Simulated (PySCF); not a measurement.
C$_{3}$H$_{7}$OSSi (SMILES [O][SiH2]C1CSC1) (doublet)

Input

```
{"job": {"kind": "epr", "basis": "pcH-1"}, "charge": 0, "multiplicity": 2}
O      1.195831     0.923226    -1.596925
Si     1.598691     0.581937    -0.161898
C     -0.079318    -0.217006     0.577850
C     -1.180081     0.756370     0.257017
S     -1.541667    -0.079054    -1.313378
C     -0.510592    -1.267312    -0.408407
H      1.790626     1.637822     0.839220
H      2.512475    -0.530719     0.119143
H      0.051862    -0.513911     1.612930
H     -2.039150     0.678453     0.927438
H     -0.915875     1.802278     0.128382
H     -1.139081    -2.044932     0.031982
H      0.251890    -1.726666    -1.031083
```

Launched as:

```sh
OMP_NUM_THREADS=1 python probes_run.py task.json out
```

Geometry: GFN2-xTB.

Method: PySCF, UKS B3LYP, pcH-1 on C H O S Si, non-relativistic, mean-field spin-orbit, GIAO.

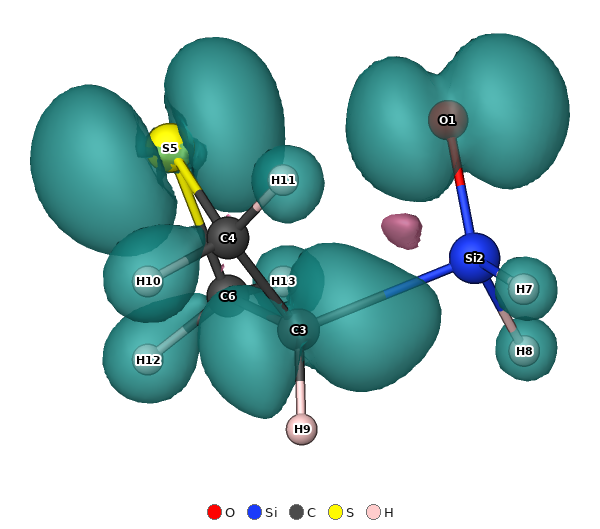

Figure 1. Isosurfaces of the spin density at +0.015 (teal) and −0.015 e/Å³ (pink), seen from one side.

Q: Describe the spin distribution.

A: The unpaired spin (1 electron) lies mostly on O1 (about 0.4), S5 (about 0.3) and C3 (about 0.1), in electrons by Hirshfeld's partition.

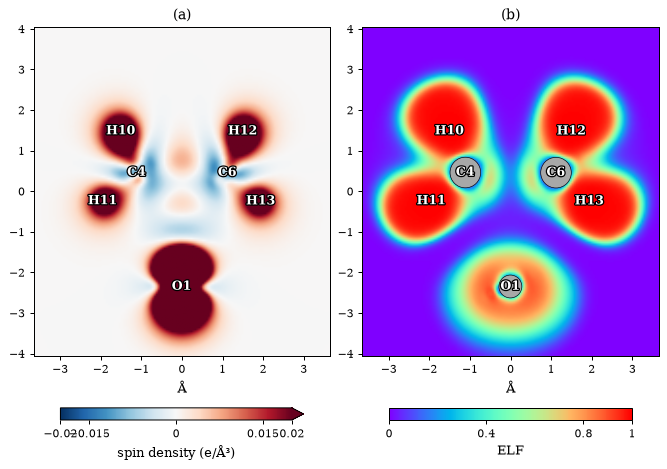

Figure 2. (a) spin density; (b) electron localisation function on the plane of atoms H10, C4 and H11. Grey discs cover the atomic cores in the ELF map.

Q: Describe what can be read from this map.

A: Atoms in the plane: O, C and H. C–H (1.09 Å): the ELF climbs to about 1 towards the hydrogen, as it does in any bond to H; a covalent bond by its length. The ELF also peaks beside O1, away from the bonds: non-bonding electrons, paired or unpaired.

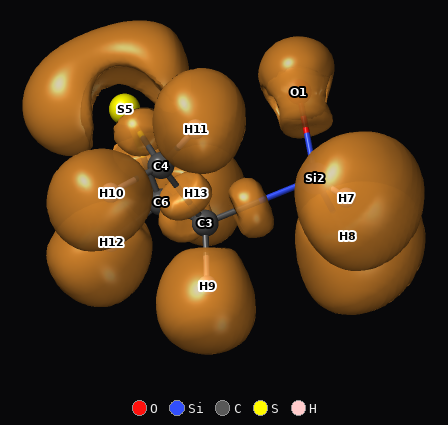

Figure 3. Isosurface of the electron localisation function at 0.8 (orange), seen from one side. Core shells and regions of very low density are left out.

Q: Identify the bonds, lone pairs and shells in this picture.

A: At this value the surface marks out two regions between bonded C–C atoms (shared pairs), two regions between bonded C–S atoms (shared pairs), one region between bonded C–Si atoms (shared pairs), seven regions around hydrogen nuclei, one lobe on S, pointing away from the bonds (non-bonding electrons, which may merge into one lobe) and one region wrapped around O (its lone pairs, merged into a ring or cap). Profiles from the grid: C–C (1.50 Å): the ELF peaks at about 0.95 between the atoms: localised, covalent bonding. Si–O (1.53 Å): the ELF peaks at about 0.85 between the atoms: a polar covalent bond.

Run time: the PySCF run behind this (13 atoms in its input) took 70 s on one thread of Arm Neoverse V2, with a peak memory of 0.87 GiB. The host was shared, so the time is rough.
